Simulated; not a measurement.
# NbB₂/PtO₂/NbB₂, plane by plane

A film of PtO₂ between NbB₂ on both sides, with empty space beyond the electrodes. The atoms were relaxed with PBE with D3(BJ) dispersion.

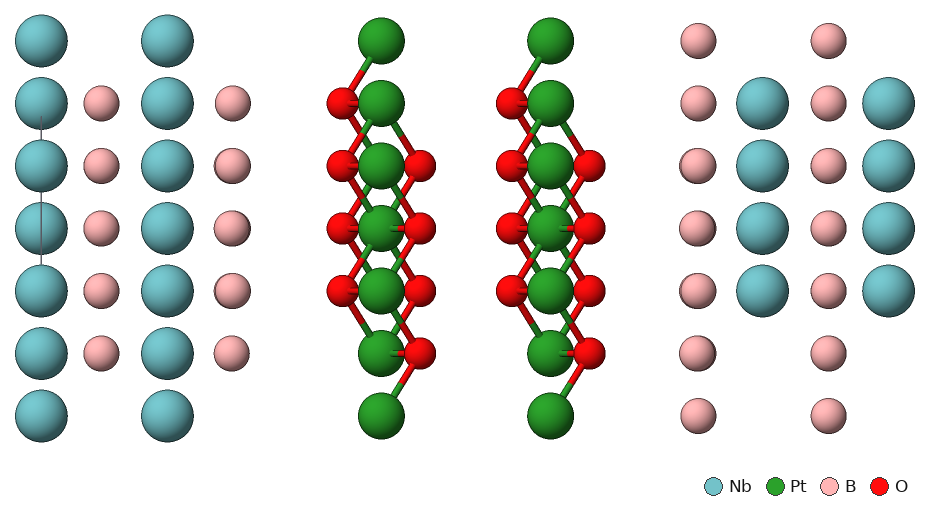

Left to right the picture shows four planes of NbB₂, six planes that each hold Pt or O, and four planes of NbB₂. From its first to its last plane the PtO₂ film measures 6.14 Å. Next to it the electrodes' nearest planes stand 2.75 Å away on the left and 2.69 Å on the right. To share one net in the plane, the materials are stretched (+) or compressed (−) along the interface: PtO₂ by −0.3 %.

| plane | atoms | distance to the next (Å) |
| --- | --- | --- |
| 1 | 1 Nb | 1.49 |
| 2 | 2 B | 1.64 |
| 3 | 1 Nb | 1.61 |
| 4 | 2 B | 2.75 |
| 5 | 1 O | 0.96 |
| 6 | 1 Pt | 0.96 |
| 7 | 1 O | 2.29 |
| 8 | 1 O | 0.96 |
| 9 | 1 Pt | 0.97 |
| 10 | 1 O | 2.69 |
| 11 | 2 B | 1.61 |
| 12 | 1 Nb | 1.64 |
| 13 | 2 B | 1.49 |
| 14 | 1 Nb |  |

The run (relaxation of atoms, PBE+D3(BJ), Nb2B4PtO2, 18 atoms, k-mesh 8×8×1, cutoff 420 eV) took 51 s on 4 threads of Arm Neoverse V1, shared host.
